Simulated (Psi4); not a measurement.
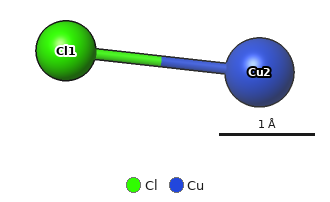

Figure 1. The input geometry (ball-and-stick view, seen at a tilt; atoms are numbered from 1 in the order of the input). Sticks mark near contacts. Bond lengths as drawn: Cl–Cu 2.08 Å.

**Run report: CuCl (charge +1), single-point calculation**

CuCl, charge +1, multiplicity 2, computed with HF/cc-pVTZ, UHF (Psi4 1.11).

The geometry is that of the parent species in another charge or spin state. The geometry comes from this level: PBE0-D4/def2-TZVP.

The input (input.in)
```
memory 1600 MB

molecule geom {
  1 2
  Cl
  Cu 1 2.075996
  symmetry c1
}

set basis cc-pVTZ
set reference uhf
set puream true
set e_convergence 1e-09
set d_convergence 1e-08
set scf_type pk
set maxiter 100

result, w = energy("hf", return_wfn=True)
oeprop(w, "MULLIKEN_CHARGES", "LOWDIN_CHARGES", "DIPOLE", title="HF")
```

Hardware: 1 thread of AMD EPYC (Zen 3), 176 GiB of memory available, shared host.

Command:
```bash
psi4 -i input.in -o input.out -n 1
```

Output
```
Psi4 1.11 release

   => Loading Basis Set <=

    Name: CC-PVTZ
    Role: ORBITAL
    Keyword: BASIS

         ---------------------------------------------------------
                                   SCF
                              UHF Reference
                        1 Threads,   1525 MiB Core
         ---------------------------------------------------------

  ==> Geometry <==

    Molecular point group: c1
    Full point group: C_inf_v

    Geometry (in Angstrom), charge = 1, multiplicity = 2:

       Center              X                  Y                   Z               Mass
    ------------   -----------------  -----------------  -----------------  -----------------
         CL           0.000000000000     0.000000000000    -1.334460276050    34.968852682000
         CU           0.000000000000     0.000000000000     0.741535723950    62.929597720000

  Running in c1 symmetry.

  Rotational constants: A = ************  B =      0.17401  C =      0.17401 [cm^-1]
  Rotational constants: A = ************  B =   5216.79359  C =   5216.79359 [MHz]
  Nuclear repulsion =  125.667084551372000

  Charge       = 1
  Multiplicity = 2
  Electrons    = 45
  Nalpha       = 23
  Nbeta        = 22

  ==> Algorithm <==

  SCF Algorithm Type is PK.
  DIIS enabled.
  MOM disabled.
  Fractional occupation disabled.
  Guess Type is SAD.
  Energy threshold   = 1.00e-09
  Density threshold  = 1.00e-08
  Integral threshold = 1.00e-12

  ==> Primary Basis <==

  Basis Set: CC-PVTZ
    Blend: CC-PVTZ
    Number of shells: 32
    Number of basis functions: 102
    Number of Cartesian functions: 123
    Spherical Harmonics?: true
    Max angular momentum: 4

  ==> Integral Setup <==

  Using in-core PK algorithm.
   Calculation information:
      Number of atoms:                   2
      Number of AO shells:              32
      Number of primitives:            276
      Number of atomic orbitals:       123
      Number of basis functions:       102

      Integral cutoff                 1.00e-12
      Number of threads:                 1

  Performing in-core PK
  Using 27599262 doubles for integral storage.
  We computed 139619 shell quartets total.
  Whereas there are 139656 unique shell quartets.

  ==> DiskJK: Disk-Based J/K Matrices <==

    J tasked:                  Yes
    K tasked:                  Yes
    wK tasked:                  No
    Memory [MiB]:             1144
    Schwarz Cutoff:          1E-12

  Minimum eigenvalue in the overlap matrix is 6.3358444844E-04.
  Reciprocal condition number of the overlap matrix is 1.4857235497E-04.
    Using symmetric orthogonalization.

  ==> Pre-Iterations <==

  SCF Guess: Superposition of Atomic Densities via on-the-fly atomic UHF (no occupation information).

   -------------------------
    Irrep   Nso     Nmo
   -------------------------
     A        102     102
   -------------------------
    Total     102     102
   -------------------------

  ==> Iterations <==

                        Total Energy        Delta E     RMS |[F,P]|

   @UHF iter SAD: -2095.10028112977352   -2.09510e+03   0.00000e+00
   @UHF iter   1: -2095.60759965854004   -5.07319e-01   3.98714e-02 DIIS/ADIIS
   @UHF iter   2: -2060.78791530299532    3.48197e+01   7.59587e-02 DIIS/ADIIS
   @UHF iter   3: -2098.08890566634636   -3.73010e+01   9.94906e-03 DIIS/ADIIS
   @UHF iter   4: -2098.20798995079213   -1.19084e-01   1.35934e-03 DIIS/ADIIS
   @UHF iter   5: -2098.21458273556618   -6.59278e-03   2.41302e-04 DIIS/ADIIS
   @UHF iter   6: -2098.21524899108999   -6.66256e-04   2.25259e-04 DIIS/ADIIS
   @UHF iter   7: -2098.21542461338777   -1.75622e-04   6.66584e-05 DIIS
   @UHF iter   8: -2098.21546829750150   -4.36841e-05   1.77202e-05 DIIS
   @UHF iter   9: -2098.21547576570993   -7.46821e-06   1.15803e-05 DIIS
   @UHF iter  10: -2098.21547772485474   -1.95914e-06   4.19528e-06 DIIS
   @UHF iter  11: -2098.21547789057740   -1.65723e-07   9.34948e-07 DIIS
   @UHF iter  12: -2098.21547790851128   -1.79339e-08   3.84774e-07 DIIS
   @UHF iter  13: -2098.21547791179000   -3.27873e-09   1.47496e-07 DIIS
   @UHF iter  14: -2098.21547791239163   -6.01631e-10   7.81818e-08 DIIS
   @UHF iter  15: -2098.21547791255716   -1.65528e-10   3.43424e-08 DIIS
   @UHF iter  16: -2098.21547791259491   -3.77440e-11   1.27912e-08 DIIS
   @UHF iter  17: -2098.21547791259945   -4.54747e-12   4.49830e-09 DIIS
  Energy and wave function converged.

  ==> Post-Iterations <==

   @Spin Contamination Metric:   1.071008837E-02
   @S^2 Expected:                7.500000000E-01
   @S^2 Observed:                7.607100884E-01
   @S   Expected:                5.000000000E-01
   @S   Observed:                5.000000000E-01

    Orbital Energies [Eh]
    ---------------------

    Alpha Occupied:

       1A   -329.086660     2A   -105.145181     3A    -41.112910
       4A    -35.914146     5A    -35.911753     6A    -35.911467
       7A    -10.867520     8A     -8.352614     9A     -8.328845
      10A     -8.327988    11A     -5.309304    12A     -3.628478
      13A     -3.624254    14A     -3.619972    15A     -1.398328
      16A     -0.849665    17A     -0.841170    18A     -0.811662
      19A     -0.788925    20A     -0.788912    21A     -0.771955
      22A     -0.728479    23A     -0.721151

    Alpha Virtual:

      24A     -0.185316    25A     -0.102556    26A     -0.097021
      27A     -0.063444    28A     -0.008397    29A      0.077953
      30A      0.085594    31A      0.156189    32A      0.237663
      33A      0.279714    34A      0.291822    35A      0.292384
      36A      0.298344    37A      0.310241    38A      0.319540
      39A      0.409173    40A      0.424939    41A      0.431896
      42A      0.546378    43A      0.590016    44A      0.613149
      45A      0.640823    46A      0.873523    47A      0.915593
      48A      0.920125    49A      1.097552    50A      1.936040
      51A      1.938415    52A      1.947908    53A      1.957253
      54A      1.976346    55A      2.039201    56A      2.074787
      57A      2.092725    58A      2.093036    59A      2.107672
      60A      2.109288    61A      2.139631    62A      2.139634
      63A      2.216661    64A      2.268498    65A      2.318417
      66A      2.335924    67A      2.354820    68A      2.381153
      69A      2.959468    70A      3.728050    71A      3.728054
      72A      3.728515    73A      3.728515    74A      3.810768
      75A      3.814998    76A      3.893006    77A      4.180480
      78A      4.526301    79A      4.530311    80A      4.790094
      81A      4.973222    82A      8.343335    83A      8.343336
      84A      8.398400    85A      8.402703    86A      8.730306
      87A     14.214311    88A     14.214332    89A     14.214333
      90A     14.214352    91A     14.236344    92A     14.240638
      93A     14.334914    94A     14.384791    95A     14.385924
      96A     14.386240    97A     14.386759    98A     14.387506
      99A     14.388976   100A     14.389200   101A     14.389201
     102A     14.397911

    Beta Occupied:

       1A   -329.086633     2A   -105.133762     3A    -41.110564
       4A    -35.911034     5A    -35.910959     6A    -35.908323
       7A    -10.855830     8A     -8.322605     9A     -8.321974
      10A     -8.302982    11A     -5.304368    12A     -3.620819
      13A     -3.618095    14A     -3.615869    15A     -1.280490
      16A     -0.828038    17A     -0.805905    18A     -0.786461
      19A     -0.786443    20A     -0.769463    21A     -0.709353
      22A     -0.709035

    Beta Virtual:

      23A     -0.277276    24A     -0.183560    25A     -0.097094
      26A     -0.089850    27A     -0.059964    28A     -0.006910
      29A      0.084834    30A      0.085897    31A      0.165810
      32A      0.244055    33A      0.315974    34A      0.318094
      35A      0.318539    36A      0.321000    37A      0.337540
      38A      0.345785    39A      0.425997    40A      0.482317
      41A      0.484570    42A      0.553934    43A      0.598432
      44A      0.643717    45A      0.656409    46A      0.884746
      47A      0.916334    48A      0.919482    49A      1.111656
      50A      1.968634    51A      1.979503    52A      1.979739
      53A      1.979797    54A      1.979816    55A      2.075673
      56A      2.078949    57A      2.135261    58A      2.135360
      59A      2.144137    60A      2.144141    61A      2.147983
      62A      2.148159    63A      2.223747    64A      2.325219
      65A      2.331421    66A      2.346425    67A      2.385085
      68A      2.390879    69A      2.966258    70A      3.728414
      71A      3.728414    72A      3.729691    73A      3.729694
      74A      3.814684    75A      3.815324    76A      3.894705
      77A      4.182649    78A      4.528343    79A      4.530686
      80A      4.798476    81A      4.988969    82A      8.344660
      83A      8.344661    84A      8.403875    85A      8.406974
      86A      8.731850    87A     14.216215    88A     14.216218
      89A     14.220276    90A     14.220278    91A     14.242048
      92A     14.244310    93A     14.338487    94A     14.388414
      95A     14.388642    96A     14.388671    97A     14.389037
      98A     14.389942    99A     14.390101   100A     14.390167
     101A     14.390172   102A     14.399585

    Final Occupation by Irrep:
              A
    DOCC [    22 ]
    SOCC [     1 ]
    NA   [    23 ]
    NB   [    22 ]

  @UHF Final Energy: -2098.21547791259945

   => Energetics <=

    Nuclear Repulsion Energy =            125.6670845513719996
    One-Electron Energy =               -3163.2247779908002485
    Two-Electron Energy =                 939.3422155268289089
    Total Energy =                      -2098.2154779125994537

  UHF NO Occupations:
  HONO-2 :   21  A 1.9994574
  HONO-1 :   22  A 1.9958191
  HONO-0 :   23  A 1.0000000
  LUNO+0 :   24  A 0.0041809
  LUNO+1 :   25  A 0.0005426
  LUNO+2 :   26  A 0.0003570
  LUNO+3 :   27  A 0.0002551

Computation Completed

Properties will be evaluated at   0.000000,   0.000000,   0.000000 [a0]

Properties computed using the SCF density matrix

 Multipole Moments:

 ------------------------------------------------------------------------------------
     Multipole            Electronic (a.u.)      Nuclear  (a.u.)        Total (a.u.)
 ------------------------------------------------------------------------------------

 L = 1.  Multiply by 2.5417464519 to convert [e a0] to [Debye]
 Dipole X            :          0.0000000            0.0000000            0.0000000
 Dipole Y            :          0.0000000            0.0000000            0.0000000
 Dipole Z            :          2.9664187           -2.2323121            0.7341066
 Magnitude           :                                                    0.7341066

 ------------------------------------------------------------------------------------

	total time  =        137 seconds =       2.28 minutes

Properties will be evaluated at   0.000000,   0.000000,   0.000000 [a0]

Properties computed using the HF density matrix

 Multipole Moments:

 ------------------------------------------------------------------------------------
     Multipole            Electronic (a.u.)      Nuclear  (a.u.)        Total (a.u.)
 ------------------------------------------------------------------------------------

 L = 1.  Multiply by 2.5417464519 to convert [e a0] to [Debye]
 Dipole X            :          0.0000000            0.0000000            0.0000000
 Dipole Y            :          0.0000000            0.0000000            0.0000000
 Dipole Z            :          2.9664187           -2.2323121            0.7341066
 Magnitude           :                                                    0.7341066

 ------------------------------------------------------------------------------------
  Mulliken Charges: (a.u.)
   Center  Symbol    Alpha    Beta     Spin     Total
       1    CL     8.91368  7.91903  0.99466  0.16729
       2    CU    14.08632 14.08097  0.00534  0.83271

   Total alpha = 23.00000, Total beta = 22.00000, Total charge =  1.00000

  Lowdin Charges: (a.u.)
   Center  Symbol    Alpha    Beta     Spin     Total
       1    CL     8.64938  7.68765  0.96173  0.66296
       2    CU    14.35062 14.31235  0.03827  0.33704

  Total alpha = 23.00000, Total beta = 22.00000, Total charge =  1.00000

    Psi4 run time: 0:02:17.38
```

Results in brief

| quantity | value |
| --- | --- |
| outcome | converged |
| total energy | −2098.215478 hartree |
| basis functions | 102 |
| ⟨S²⟩ | 0.761 |
| wall time | 2.3 min |
| peak memory | 1.4 GiB |
